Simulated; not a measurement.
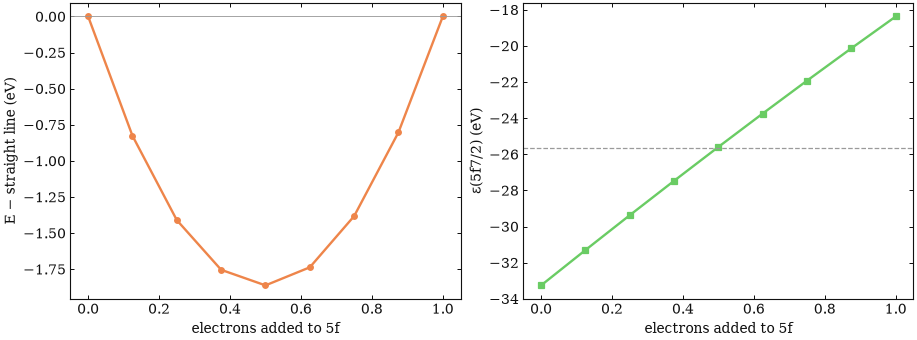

Level of theory: Dirac Kohn-Sham, BLYP, spin-unpolarised, spherical densities, finite nucleus. Computed with the in-house radial solver. The occupation of the 5f shell is varied from Fm³⁺ ([Rn] 5f11 (5f5/2: 6, 5f7/2: 5)) to Fm²⁺ ([Rn] 5f12 (5f5/2: 6, 5f7/2: 6)), with spherical fractional occupations. The plot shows the total energy less the straight line between the end points, and the eigenvalue of 5f7/2 (the dashed line is minus the energy to take the whole electron out).

Is the energy convex or concave in the occupation, and by how much?

Answer. The curve is convex (below the straight line), with the largest deviation among the points computed, −1.86 eV, at 0.5. The end points differ by 25.7 eV, the energy to take the electron out. The eigenvalue, which is the slope of the energy (Janak's theorem), moves from −33.3 eV at 0 to −18.4 eV at 1; for a straight line it would stay constant, and a parabola would sag by an eighth of this change, scaled to a whole electron, 1.86 eV. Convexity is the mark of the delocalisation error, which puts fractional charges too low; for p, d and f shells the spherical spreading of the fraction adds to it.

Run times: 9 timed runs behind this needed 0.18 to 0.19 s of wall time each (median 0.18 s), on one thread (processor not recorded).
